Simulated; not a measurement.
# I(V) of Mo(100) / 1 layer NaF / Mo(100), part 2 of 2

How does Mo(100) / 1 layer NaF / Mo(100) conduct as the bias rises, and where does the voltage fall?

unnamed code; plane-wave DFT, PBE+D3(BJ), PAW files; relaxation of a short slab with its lowest layers held; PAW set soft_1 (the session's first sound run).

So far. Step 2 (Relaxation of a short slab): One spacing between layers goes from 2.90 Å at the start to 2.35 Å. The largest force component on a free atom ends at 0.0075 eV/Å, under the tolerance of 0.03, after 16 steps.

## (3) Under bias

This step: plane-wave DFT, PBE, PAW files; density and current solved under bias between two reservoirs (Landauer), middle relaxed in a short slab, bulk layers laid on; PAW set soft_1.

System of this step: Mo(100) / 1 layer NaF / Mo(100). The cell holds 31 atoms: 29 Mo, 1 F and 1 Na. Its edges and angles: a = 3.147 Å, b = 3.147 Å, c = 60.821 Å, α = 90.0°, β = 90.0°, γ = 90.0°. It derives from NaF and Mo. Regions: left lead, 15 atoms (15 Mo); barrier, 2 atoms (1 F and 1 Na); right lead, 14 atoms (14 Mo). Vacuum lies along c.

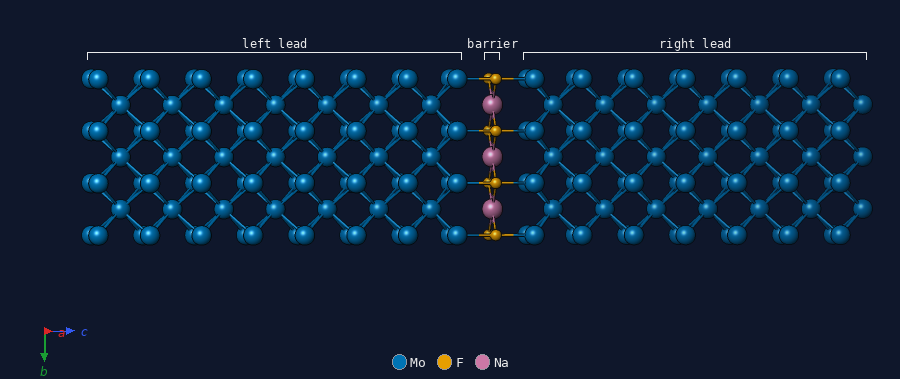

The cell of this step (molybdenum blue, fluorine orange, sodium pink). 1×3×1 cells are drawn. Some periodic images of atoms are drawn too.

Input file input.yaml:

```yaml
crystal:
  lattice:
    - [3.147, 0.0, 0.0]
    - [0.0, 3.147, 0.0]
    - [0.0, 0.0, 60.8212042871]
  atoms:
    - { symbol: Mo, position: [0.0, 0.0, 0.1150914403] }
    - { symbol: Mo, position: [0.5, 0.5, 0.1409623519] }
    - { symbol: Mo, position: [0.0, 0.0, 0.1668332635] }
    - { symbol: Mo, position: [0.5, 0.5, 0.1927041751] }
    - { symbol: Mo, position: [0.0, 0.0, 0.2185750867] }
    - { symbol: Mo, position: [0.5, 0.5, 0.2444459983] }
    - { symbol: Mo, position: [0.0, 0.0, 0.2703169099] }
    - { symbol: Mo, position: [0.5, 0.5, 0.2961878215] }
    - { symbol: Mo, position: [0.0, 0.0, 0.3220587331] }
    - { symbol: Mo, position: [0.5, 0.5, 0.3479296447] }
    - { symbol: Mo, position: [0.0, 0.0, 0.3738005563] }
    - { symbol: Mo, position: [0.5, 0.5, 0.399671468] }
    - { symbol: Mo, position: [0.0, 0.0, 0.4255423796] }
    - { symbol: Mo, position: [0.5, 0.5, 0.4522202076] }
    - { symbol: Mo, position: [0.0, 0.0, 0.4748742724] }
    - { symbol: F, position: [0.0, 0.0, 0.5135482798] }
    - { symbol: Na, position: [0.5, 0.5, 0.5136347056] }
    - { symbol: Mo, position: [0.0, 0.0, 0.5523354703] }
    - { symbol: Mo, position: [0.5, 0.5, 0.5744576204] }
    - { symbol: Mo, position: [0.0, 0.0, 0.600328532] }
    - { symbol: Mo, position: [0.5, 0.5, 0.6261994437] }
    - { symbol: Mo, position: [0.0, 0.0, 0.6520703553] }
    - { symbol: Mo, position: [0.5, 0.5, 0.6779412669] }
    - { symbol: Mo, position: [0.0, 0.0, 0.7038121785] }
    - { symbol: Mo, position: [0.5, 0.5, 0.7296830901] }
    - { symbol: Mo, position: [0.0, 0.0, 0.7555540017] }
    - { symbol: Mo, position: [0.5, 0.5, 0.7814249133] }
    - { symbol: Mo, position: [0.0, 0.0, 0.8072958249] }
    - { symbol: Mo, position: [0.5, 0.5, 0.8331667365] }
    - { symbol: Mo, position: [0.0, 0.0, 0.8590376481] }
    - { symbol: Mo, position: [0.5, 0.5, 0.8849085597] }
kpoints:
  mp_grid: { grid: [6, 6, 1] }
hamiltonian:
  xc: pbe
  pseudopotentials: { kind: paw, paw: { folder: soft_1 } }
scf:
  occupations: { method: fermi_dirac, width: 0.1 }
  max_iter: 80
output:
  current_voltage:
    leads: [[5, 7], [24, 26]]
    bias: [0.25, 0.5, 1.0]
    kmesh: [16, 16]
    de: 0.036
    electrode_ends: [14, 17]
  write_potential: true
  write_density: true
  volumetric_format: npy
  elf: true
```

Run with:

```bash
$ dft run input.yaml --threads 4 --pin off --max-ram 15360MiB --backend cpu --events-out ev --progress --plain --runs-dir out
```

Numbers of over 12 decimals in the logs are rounded to 6 here.

Log:

```text
[...]
Crystal: 31 atoms, lattice volume = 602.349 Å³
Basis set: ecut = 420 eV, 11851 PW (Γ)
Bands: 254, of which v1, the nominal top of the filled ones, is band 211 counted from 1 (210 counted from 0)
Symmetry: 8 space group operations
[...]
k-points: 10 of 36
[...]
SCF iter   1: F=—  HF=-146037.208106 eV  |F-HF|=—  |Δ(HF+E_count)|=         —  Δρ=9.77e-2  dr2=6.12e2  ethr=3.10e-3  ⟨swp⟩=7.4  Hψ=10112  notcnv=0
[...]
SCF iter  13: F=-146015.368370 eV  HF=-146015.368370 eV  |F-HF|=1.63e-8  |Δ(HF+E_count)|=   9.49e-9  Δρ=1.28e-6  dr2=2.41e-8  ethr=2.37e-11  ⟨swp⟩=8.7  Hψ=6629  notcnv=0
SCF 1 converged in 13 iterations: F = -146015.368370 eV  dr2 = 2.41e-8
[...]
bias +0 V, iteration  1: dr2 4.81e-2 eV, mean Fermi level 15.3074 eV
bias +0 V, iteration  2: dr2 4.41e-3 eV, mean Fermi level 15.3095 eV
bias +0 V, iteration  3: dr2 1.05e-3 eV, mean Fermi level 15.3093 eV
bias +0 V, iteration  4: dr2 9.43e-5 eV, mean Fermi level 15.3096 eV
bias +0 V, iteration  5: dr2 1.09e-5 eV, mean Fermi level 15.3099 eV
bias +0 V, iteration  6: dr2 5.60e-7 eV, mean Fermi level 15.3100 eV
bias +0 V, iteration  7: dr2 7.41e-8 eV, mean Fermi level 15.3100 eV
bias +0.25 V, iteration  1: dr2 8.69e1 eV, mean Fermi level 15.3033 eV
bias +0.25 V, iteration  2: dr2 1.49e1 eV, mean Fermi level 15.3070 eV
bias +0.25 V, iteration  3: dr2 4.71e-1 eV, mean Fermi level 15.3068 eV
bias +0.25 V, iteration  4: dr2 1.56e-2 eV, mean Fermi level 15.3064 eV
bias +0.25 V, iteration  5: dr2 3.01e-3 eV, mean Fermi level 15.3065 eV
bias +0.25 V, iteration  6: dr2 1.61e-4 eV, mean Fermi level 15.3065 eV
bias +0.25 V, iteration  7: dr2 6.55e-5 eV, mean Fermi level 15.3065 eV
bias +0.25 V, iteration  8: dr2 4.73e-6 eV, mean Fermi level 15.3065 eV
bias +0.25 V, iteration  9: dr2 5.55e-7 eV, mean Fermi level 15.3065 eV
bias +0.25 V, iteration 10: dr2 8.85e-8 eV, mean Fermi level 15.3065 eV
bias +0.5 V, iteration  1: dr2 2.98e-1 eV, mean Fermi level 15.3026 eV
bias +0.5 V, iteration  2: dr2 4.89e-2 eV, mean Fermi level 15.3023 eV
bias +0.5 V, iteration  3: dr2 2.21e-3 eV, mean Fermi level 15.3025 eV
bias +0.5 V, iteration  4: dr2 1.34e-4 eV, mean Fermi level 15.3025 eV
bias +0.5 V, iteration  5: dr2 3.27e-5 eV, mean Fermi level 15.3025 eV
bias +0.5 V, iteration  6: dr2 2.06e-6 eV, mean Fermi level 15.3025 eV
bias +0.5 V, iteration  7: dr2 9.23e-7 eV, mean Fermi level 15.3025 eV
bias +0.5 V, iteration  8: dr2 1.48e-7 eV, mean Fermi level 15.3025 eV
bias +0.5 V, iteration  9: dr2 1.94e-8 eV, mean Fermi level 15.3025 eV
bias +1 V, iteration  1: dr2 3.73e-2 eV, mean Fermi level 15.2947 eV
bias +1 V, iteration  2: dr2 4.68e-2 eV, mean Fermi level 15.2937 eV
bias +1 V, iteration  3: dr2 1.01e-2 eV, mean Fermi level 15.2944 eV
bias +1 V, iteration  4: dr2 1.67e-3 eV, mean Fermi level 15.2945 eV
bias +1 V, iteration  5: dr2 4.97e-5 eV, mean Fermi level 15.2945 eV
bias +1 V, iteration  6: dr2 1.02e-5 eV, mean Fermi level 15.2945 eV
bias +1 V, iteration  7: dr2 1.09e-6 eV, mean Fermi level 15.2945 eV
bias +1 V, iteration  8: dr2 5.68e-8 eV, mean Fermi level 15.2945 eV
transmission: 243 of 2430 steps passed
transmission: 486 of 2430 steps passed
[...]
transmission: 2430 of 2430 steps passed
[...]
SCF converged after 13 iterations
Free energy (F): -146015.368370 eV
[...]
Internal energy: -146014.601757 eV  (E = F + TS)
E sigma→0 (E₀):  -146014.985064 eV
Entropy (-TS):   -0.766613 eV (-24.729 meV/atom)
Fermi energy:    15.309210 eV
[...]
--- Band table (eV; the first three rows and the last of 10) ---
  k-point 0: bands = [... 207 lower, 14.7630, 14.7630, 14.8846, 14.9305, 14.9305, 14.9593, 15.0176, 15.1322, ... 39 higher]
  k-point 1: bands = [... 207 lower, 14.9160, 15.1224, 15.1873, 15.3496, 15.3877, 15.3927, 15.4574, 15.4857, ... 39 higher]
  k-point 2: bands = [... 207 lower, 14.9259, 14.9763, 15.0759, 15.1299, 15.1688, 15.1867, 15.3420, 15.5147, ... 39 higher]
  k-point 9: bands = [... 207 lower, 16.8442, 16.8561, 16.8592, 17.0126, 17.0327, 17.0414, 17.0485, 17.0878, ... 39 higher]
--- Current–voltage curve ---
  leads      : [5, 7] from 7.00 to 25.88 and [24, 26] from 34.94 to 53.82 Å, reservoirs outside 19.02 and 41.81
  electrodes : end at 28.88 and 33.59 Å
  density    : 391 bands, filled at a thermal energy of 1.000e-1 eV; current at 300 K
  bias (V)   current (A)   every other point   every other energy   edges, levels   drop (V)   electrons moved   misfit (meV)   iterations
        +0      0.0000e0            0.0000e0             0.0000e0        0.0000e0     +0.000            0.00e0           74.1   7
     +0.25     6.9288e-7           8.4306e-7            6.9433e-7       1.3880e-8     +0.240           3.84e-3           75.9   10
      +0.5     1.5441e-6           1.5936e-6            1.5340e-6       7.8200e-9     +0.487           9.27e-3           73.2   9
        +1     3.1247e-6           3.3075e-6            3.1112e-6       2.1596e-8     +0.964           1.96e-2           72.8   8
  At 0 V the conductance is 3.1389e-6 S, 3.1694e13 S/m².
```

It took 37 min on 4 threads of Arm Neoverse V1, shared host; peak memory 5.8 GiB.

In the SCF lines HF is the Harris–Foulkes energy and dr2 the Hartree energy of the density residual, in eV; the loop may stop once dr2 is under the threshold and the program's other checks hold. Hψ counts applications of the Hamiltonian.

This step gave:

| Quantity | Value |
| --- | --- |
| free energy | -146015.3684 eV |
| energy at zero smearing | -146014.9851 eV |
| Fermi energy | 15.31 eV |
| conductance at 0 V | 3.17e13 S/m² |
| conductance at 0 V per cell | 0.04051 G₀ |
| current at 0.25 V | 6.93e-7 A |
| voltage drop at 0.25 V | 0.2396 V |
| current at 0.5 V | 1.54e-6 A |
| voltage drop at 0.5 V | 0.4872 V |
| current at 1 V | 3.12e-6 A |
| voltage drop at 1 V | 0.9644 V |
| cell area | 9.904 Å² |
| I/V at the lowest positive bias, per cell | 0.03577 G₀ |

Cell area 9.904 Å². The current through one cell, I by bias:

```csv
bias (V),"current through one cell, I (μA)"
0.000,0
0.250,0.693
0.500,1.54
1.000,3.12
```

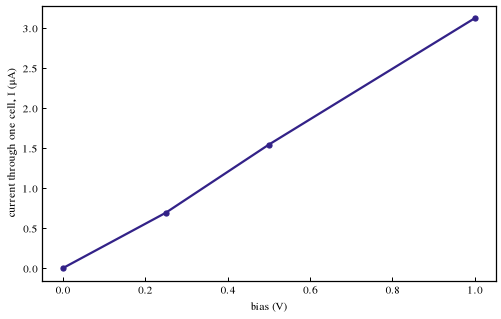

Current through one cell, I against bias.

Curves for up to five of the biases; the window between the two Fermi levels is ±V/2. Table of transmission per spin, zone mean by energy, zero at the mean Fermi level; read off at these points:

```csv
energy (eV),0 V,0.25 V,0.5 V,1 V
-0.60,-,-,-,0.0283
-0.47,-,-,0.0536,0.0261
-0.40,-,-,0.0398,0.0239
-0.36,-,0.0885,0.0405,0.0237
-0.20,0.0453,0.0378,0.0419,0.0273
-0.14,0.0612,0.0307,0.0354,0.0294
0.00,0.0394,0.0416,0.0513,0.0500
0.04,0.0402,0.0342,0.0362,0.0648
0.11,0.0434,0.0367,0.0386,0.0328
0.20,0.0429,0.0418,0.0418,0.0370
0.36,-,0.0599,0.0670,0.0604
0.40,-,-,0.0543,0.0581
0.54,-,-,0.0884,0.0939
0.60,-,-,-,0.0901
```

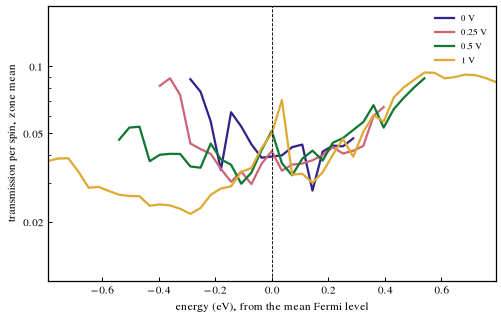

Transmission per spin, zone mean against energy.

The open channels of the leads at 0 V, zone mean by energy, zero at the Fermi level:

```csv
energy (eV),channels left,channels right
-0.288,1.57,1.57
-0.252,1.57,1.57
-0.216,1.57,1.57
-0.180,1.60,1.57
-0.144,1.70,1.63
-0.108,1.63,1.63
-0.072,1.66,1.66
-0.036,1.65,1.65
0.000,1.65,1.65
0.036,1.70,1.66
0.072,1.70,1.70
0.108,1.70,1.70
0.144,1.54,1.54
0.180,1.66,1.70
0.216,1.82,1.82
0.252,1.90,1.90
0.288,2.02,2.02
```

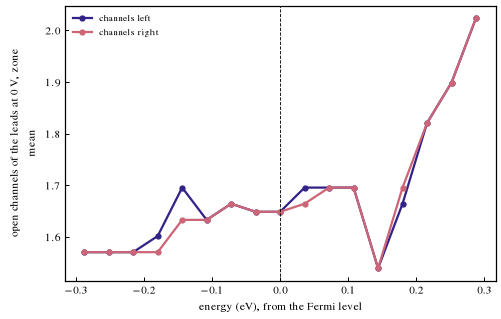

Open channels of the leads at 0 V, zone mean against energy.

Table of Hartree potential energy less that at 0 V, planar mean by z:

```csv
z (Å),0.25 V (eV),0.5 V (eV),1 V (eV)
0,-0.00349,-0.00717,-0.0147
5,0.118,0.237,0.473
10,0.121,0.242,0.484
15,0.120,0.240,0.479
20,0.118,0.238,0.472
25,0.115,0.236,0.469
30,0.0653,0.176,0.377
35,-0.111,-0.239,-0.480
40,-0.121,-0.250,-0.494
45,-0.124,-0.250,-0.496
50,-0.128,-0.257,-0.514
55,-0.131,-0.263,-0.527
60,-0.0248,-0.0500,-0.101
```

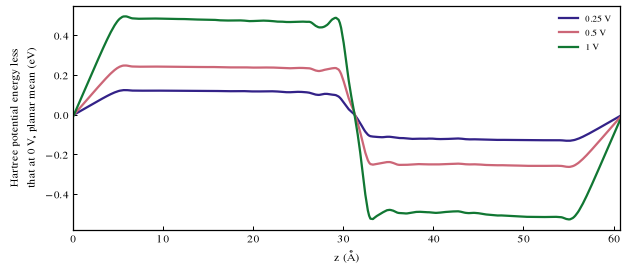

Hartree potential energy less that at 0 V, planar mean, plotted against z.

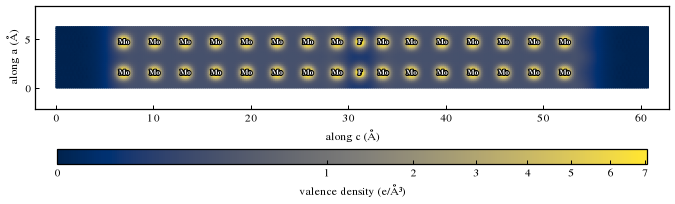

Valence density in the ca plane at fractional y = 0.000, with atoms of Mo and F within 0.2 Å of it. It is the smooth field of the valence electrons, not physical close to the nuclei. The map starts off the cell's origin, so that atoms lie inside it. The colour scale is stretched toward low values.

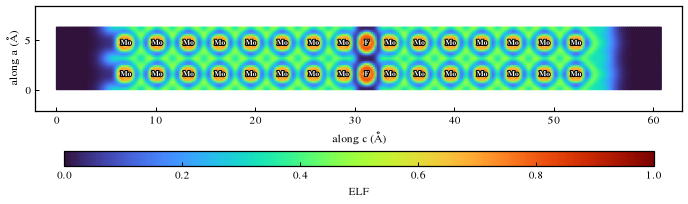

ELF in the ca plane at fractional y = 0.000, with atoms of Mo and F within 0.2 Å of it. It is the smooth field of the valence electrons, not physical close to the nuclei. The map starts off the cell's origin, so that atoms lie inside it.

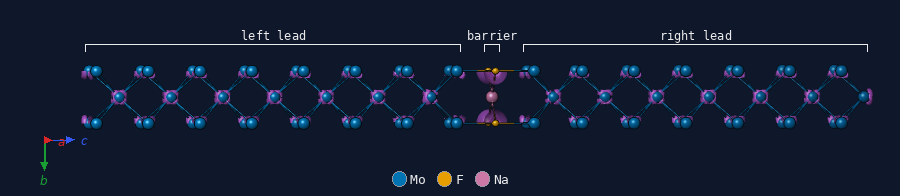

Surface of ELF = 0.73.

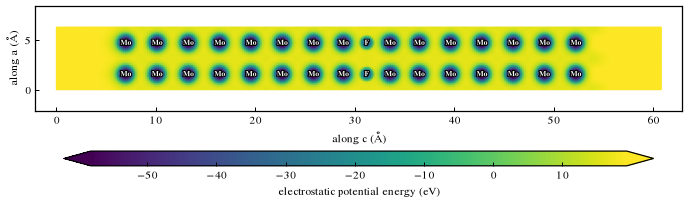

Electrostatic potential energy in the ca plane at fractional y = 0.000, with atoms of Mo and F within 0.2 Å of it. With pseudopotentials it is smooth inside the atoms' cores, unlike the true potential. The map starts off the cell's origin, so that atoms lie inside it.

The biased cycles converged, and the potential of a lead differs from one period to the next by at most 76 meV, more than the few hundredths of an eV wanted.

By hand: at 1 V the transmission averages 0.0392 per spin between −V/2 and V/2, so I ≈ G0 T V = 7.748×10⁻⁵ S × 0.0392 × 1 V = 3.0e-6 A, against 3.1e-6 A from the program's sum.

## (4) Differences of the sweep

This step: plane-wave DFT, PBE, PAW files; density and current solved under bias between two reservoirs (Landauer), differences of the sweep; PAW set soft_1.

dI/dV by differences against bias:

```csv
bias (V),dI/dV by differences (G0 a cell)
0.125,0.0358
0.375,0.0439
0.750,0.0408
```

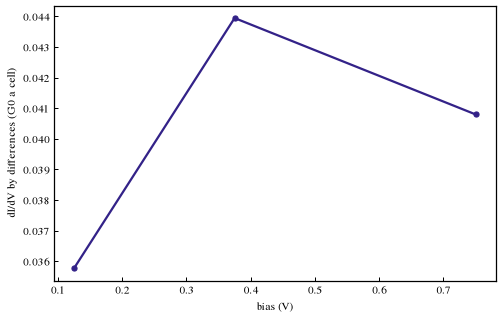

dI/dV by differences against bias.

## (5) What came out

```
conductance at 0 V        : 3.2e13 S/m²
current density at 0.25 V : 7.00e12 A/m²
current density at 0.5 V  : 1.56e13 A/m²
current density at 1 V    : 3.16e13 A/m²
voltage drop at 1 V       : 0.964 V
```

**Reading.** The junction passes 3.2e13 A/m² at 1 V and has a conductance of 3.2e13 S/m² at 0 V. With 0.041 G0 per surface cell the junction is in the tunnelling regime. 96.4 % of the bias falls between the cuts in the two leads at 1 V, the rest at the reservoirs. I/V changes by a factor of 1.1 from 0.25 to 1 V: the curve is close to ohmic. The leads' potential fails to repeat by up to 76 meV, more than the few hundredths of an eV wanted. On every other k-point the current differs by up to 22 % (at 0.25 V), so the mesh isn't converged. A semilocal functional makes the barrier's gap too small, which is expected to leave the current too high. The NaF is strained by -4.0 % in plane.

[Logs are printed without paths, hosts, clocks, repeated set-up lines and the standing remarks that a program may print on its own settings, such as how far it seeks lower states.]

[Hosts, paths, dates, database ids (printed as entryN), source tags and the programs' standing remarks are cut or masked in the printed files.]
